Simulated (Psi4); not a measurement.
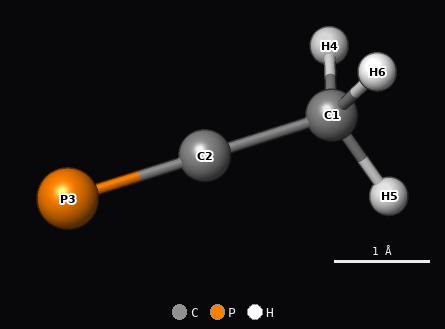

*The structure as given in the input (ball-and-stick view, seen at an oblique angle; atoms are numbered from 1 in the order of the input).*

# Excited-state calculation of C₂H₃P

C₂H₃P (1-phosphapropyne), SMILES CC#P, computed with TDDFT (EDF1)/6-31G*, RKS (Psi4 1.11).

The run did not end well. The geometry comes from this level: GFN2-xTB.

Log
```
Psi4 1.11 release

   => Loading Basis Set <=

    Name: 6-31G*
    Role: ORBITAL
    Keyword: BASIS

         ---------------------------------------------------------
                                   SCF
                              RKS Reference
                        1 Threads,   1525 MiB Core
         ---------------------------------------------------------

  ==> Geometry <==

    Molecular point group: c1
    Full point group: C1

    Geometry (in Bohr), charge = 0, multiplicity = 1:

       Center              X                  Y                   Z               Mass
    ------------   -----------------  -----------------  -----------------  -----------------
         C           -1.984294149232     2.441854002252    -1.634995669901    12.000000000000
         C           -0.456639549232     0.571100732252    -0.378214409901    12.000000000000
         P            1.178710540768    -1.453665227748     0.971957110099    30.973761998420
         H           -3.512685739232     1.532536692252    -2.681866149901     1.007825032230
         H           -0.838666589232     3.531545672252    -2.960109419901     1.007825032230
         H           -2.810501309232     3.737072292252    -0.258500259901     1.007825032230

  Running in c1 symmetry.

  Rotational constants: A =      5.32057  B =      0.16846  C =      0.16845 [cm^-1]
  Rotational constants: A = 159506.76532  B =   5050.15569  C =   5050.11854 [MHz]
  Nuclear repulsion =   80.771875290038352

  Charge       = 0
  Multiplicity = 1
  Electrons    = 30
  Nalpha       = 15
  Nbeta        = 15

  ==> Algorithm <==

  SCF Algorithm Type is DF.
  DIIS disabled.
  MOM disabled.
  Fractional occupation disabled.
  Guess Type is SAD.
  Energy threshold   = 1.00e-06
  Density threshold  = 1.00e-06
  Integral threshold = 1.00e-12

  ==> Primary Basis <==

  Basis Set: 6-31G*
    Blend: 6-31G*
    Number of shells: 26
    Number of basis functions: 55
    Number of Cartesian functions: 55
    Spherical Harmonics?: false
    Max angular momentum: 2

  ==> DFT Potential <==

   => LibXC <=

    Version 7.1.2

   => Composite Functional: EDF1 <=

    EDF1 GGA Exchange-Correlation Functional

    Deriv               =              1
    GGA                 =           TRUE
    Meta                =          FALSE

    Exchange Hybrid     =          FALSE
    MP2 Hybrid          =          FALSE

   => Exchange Functionals <=

    -0.9228   Slater exchange
    10.4017         Becke 88
    -8.4479         Becke 88

   => Correlation Functionals <=

    1.0000   Lee, Yang & Parr

   => LibXC Density Thresholds  <==

    XC_GGA_XC_EDF1:  1.00E-15

   => Molecular Quadrature <=

    Radial Scheme          =       TREUTLER
    Pruning Scheme         =           NONE
    Nuclear Scheme         =       TREUTLER

    Blocking Scheme        =         OCTREE
    BS radius alpha        =              1
    Pruning alpha          =              1
    Radial Points          =             75
    Spherical Points       =            302
    Total Points           =         129193
    Total Blocks           =           1014
    Max Points             =            256
    Max Functions          =             54
    Weights Tolerance      =       1.00E-15

   => Loading Basis Set <=

    Name: (6-31G* AUX)
    Role: JKFIT
    Keyword: DF_BASIS_SCF

  ==> Integral Setup <==

  DFHelper Memory: AOs need 0.010 GiB; user supplied 0.935 GiB.
  SCF_SUBTYPE=INCORE selected. In-core MEM_DF algorithm will be used.
  Using in-core AOs.

  ==> MemDFJK: Density-Fitted J/K Matrices <==

    J tasked:                   Yes
    K tasked:                    No
    wK tasked:                   No
    Memory [MiB]:               957
    Algorithm:                 Core
    Schwarz Cutoff:           1E-12
    Mask sparsity (%):       0.5289
    Fitting Condition:        1E-10

   => Auxiliary Basis Set <=

  Basis Set: (6-31G* AUX)
    Blend: CC-PVDZ-JKFIT
    Number of shells: 111
    Number of basis functions: 367
    Number of Cartesian functions: 367
    Spherical Harmonics?: false
    Max angular momentum: 3

  Cached 100.0% of DFT collocation blocks in 0.183 [GiB].

  Minimum eigenvalue in the overlap matrix is 4.5147491301E-03.
  Reciprocal condition number of the overlap matrix is 7.1319390248E-04.
    Using symmetric orthogonalization.

  ==> Pre-Iterations <==

  SCF Guess: Superposition of Atomic Densities via on-the-fly atomic UHF (no occupation information).

   -------------------------
    Irrep   Nso     Nmo
   -------------------------
     A         55      55
   -------------------------
    Total      55      55
   -------------------------

  ==> Iterations <==

                           Total Energy        Delta E     RMS |[F,P]|

   @DF-RKS iter SAD:  -418.94555961648018   -4.18946e+02   0.00000e+00
   @DF-RKS iter   1:  -418.92674810836189    1.88115e-02   1.62292e-02 ADIIS
   @DF-RKS iter   2:  -417.19123290962551    1.73552e+00   2.96343e-02 ADIIS
   @DF-RKS iter   3:  -419.21456047593642   -2.02333e+00   9.31630e-03 ADIIS
   @DF-RKS iter   4:  -419.27996763528705   -6.54072e-02   6.94112e-03 ADIIS
   @DF-RKS iter   5:  -419.33618407874826   -5.62164e-02   4.26671e-03 ADIIS
   @DF-RKS iter   6:  -419.36519620749300   -2.90121e-02   1.99691e-03 ADIIS
   @DF-RKS iter   7:  -419.36695304058645   -1.75683e-03   1.76625e-03 ADIIS
   @DF-RKS iter   8:  -419.36625545504046    6.97586e-04   1.65972e-03 ADIIS
   @DF-RKS iter   9:  -419.37128435180091   -5.02890e-03   4.34138e-04 ADIIS
[... 41 lines of further cycles ...]
   @DF-RKS iter  51:  -419.37162194058862   -5.04973e-05   4.35594e-05
   @DF-RKS iter  52:  -419.37155557911399    6.63615e-05   1.92150e-04 ADIIS
   @DF-RKS iter  53:  -419.37160348925511   -4.79101e-05   1.07814e-04 ADIIS
   @DF-RKS iter  54:  -419.37161693672880   -1.34475e-05   6.73498e-05
   @DF-RKS iter  55:  -419.37145821519726    1.58722e-04   2.97229e-04 ADIIS
   @DF-RKS iter  56:  -419.37149709910113   -3.88839e-05   2.60089e-04 ADIIS
   @DF-RKS iter  57:  -419.37161736523444   -1.20266e-04   6.56530e-05
   @DF-RKS iter  58:  -419.37146655322465    1.50812e-04   2.89724e-04 ADIIS
   @DF-RKS iter  59:  -419.37146462979956    1.92343e-06   2.91087e-04 ADIIS
   @DF-RKS iter  60:  -419.37161933778253   -1.54708e-04   5.71835e-05

PsiException: Could not converge SCF iterations in 60 iterations.

  Failed to converge.

psi4.driver.p4util.exceptions.SCFConvergenceError: Could not converge SCF iterations in 60 iterations.

Printing out the relevant lines from the Psithon --> Python processed input file:
    core.set_global_option("REFERENCE", "rks")
    core.set_global_option("TDSCF_STATES", 8)
    core.set_global_option("TDSCF_TDA", "false")
    core.set_global_option("DIIS", "false")
    core.set_global_option("MAXITER", 60)
--> e_tot, wfn = energy('td-edf1', return_wfn=True)
    print_variables()

!------------------------------------------------------!
!                                                      !
!  Could not converge SCF iterations in 60 iterations. !
!                                                      !
!------------------------------------------------------!

    Psi4 run time: 0:00:24.10
```

The run was set up as follows.

The input (job.inp)
```
memory 1.6 GB

molecule {
  0 1
  C     -0.58027820     0.71511016    -0.47804402
  C      0.94737640    -1.15564311     0.77873724
  P      2.58272649    -3.18040907     2.12890876
  H     -2.10866979    -0.19420715    -1.52491450
  H      0.56534936     1.80480183    -1.80315777
  H     -1.40648536     2.01032845     0.89845139
  units bohr
  symmetry c1
}

set {
  basis 6-31G*
  reference rks
  tdscf_states 8
  tdscf_tda false
  diis false
  maxiter 60
}

e_tot, wfn = energy('td-edf1', return_wfn=True)
print_variables()
```

Run as:
```bash
psi4 -i job.inp -o job.out -n 1
```

Outcome

| quantity | value |
| --- | --- |
| outcome | not converged |
| hardware | 1 thread of Intel Xeon @ 2.50GHz (Skylake/Cascade Lake), 64 GiB of memory available, shared host |
| wall time | 26 s |
| peak memory | 0.4 GiB |

What went wrong

Settings chosen away from the usual ones: diis set to false. The run did not converge: “Could not converge SCF iterations in 60 iterations.” Its last values are not results.
